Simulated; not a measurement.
**AlH (triplet): inputs that go wrong**

2 inputs are run for AlH (triplet) as typed; the log has to tell whether the result can be used and what must change.

The runs use an electronic-structure code, Gaussian basis; the settings change from run to run.

10 further runs of the same task are left out: 2 for a known fault of the program, 2 that didn't finish, 6 set aside as unsound or not needed.

### Step 1. The system

The geometry is a PBE0/def2-TZVP stationary point (not a proven minimum) of the parent state, kept for this charge and spin.

2 atoms, charge 0, spin multiplicity 3.

Atoms are counted from 1 here; the program's logs count them from 0.

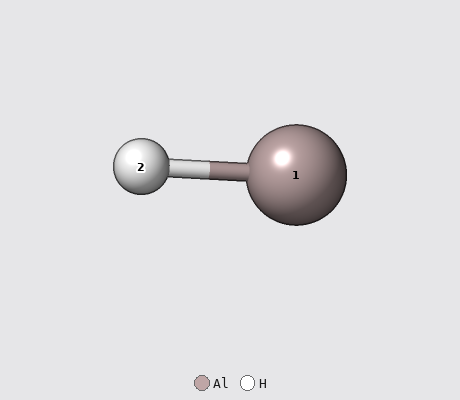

The geometry (aluminium light grey, hydrogen white); atoms are numbered from 1 in the order of the file.

### Step 2. Attempt 1

in.yaml reads:

```yaml
crystal:
  periodic: [false, false, false]
  atoms:
    - {symbol: Al, position_ang: [0.000000, 0.000000, 0.000000]}
    - {symbol: H, position_ang: [0.000000, 0.000000, 1.664886]}
basis:
  gaussian: {orbitals: cc-pVDZ}
magnetization: {spin_polarized: false, initial_magnetization: 3}
correlation: {method: fic_nevpt4_sd, electrons: outside_noble_gas, active_space: {window: {electrons: 2, orbitals: 9}}}
scf: {lower_state_search: off}
```

Started as:

```console
$ dft run in.yaml --threads 1 --pin off --events-out ev --progress --plain --max-ram 2393MiB
```

Output:

```text
Error: a molecule whose nuclei and cores have a total charge of 14 cannot have a net charge of 0 together with 3 unpaired electrons
```

It took 0.03 s on 1 thread of Arm Neoverse V2, shared host.

What is wrong: The run was refused. The number of unpaired electrons doesn't fit the electron count. Cure: make charge and initial_magnetization agree.

### Step 3. Attempt 2

in.yaml reads:

```yaml
crystal:
  periodic: [false, false, false]
  atoms:
    - {symbol: Al, position_ang: [0.000000, 0.000000, 0.000000]}
    - {symbol: H, position_ang: [0.000000, 0.000000, 1.664886]}
basis:
  gaussian: {orbitals: "6-31++G**"}
magnetization: {spin_polarized: false, initial_magnetization: 2}
correlation: {method: sc_nevpt2, electrons: outside_noble_gas}
scf: {omitted_lower_state_checks: [cluster_reference]}
output: {forces: true}
```

Same command.

Output:

```text
Error: this correlation method needs an active space: name one as the reference
```

Wall time 0.03 s (1 thread of Arm Neoverse V2, shared host).

Diagnosis: The run was refused. This method needs an active space and has none. Cure: add an active_space block.

### Step 4. How the runs ended

```csv
attempt,level,ended,cause,time
1,"NEVPT4(SD)(2,9)/cc-pVDZ",refused,the number of unpaired electrons doesn't fit the electron count,0.03 s
2,'sc_nevpt2'/6-31++G**,refused,this method needs an active space and has none,0.03 s
```

2 refused.
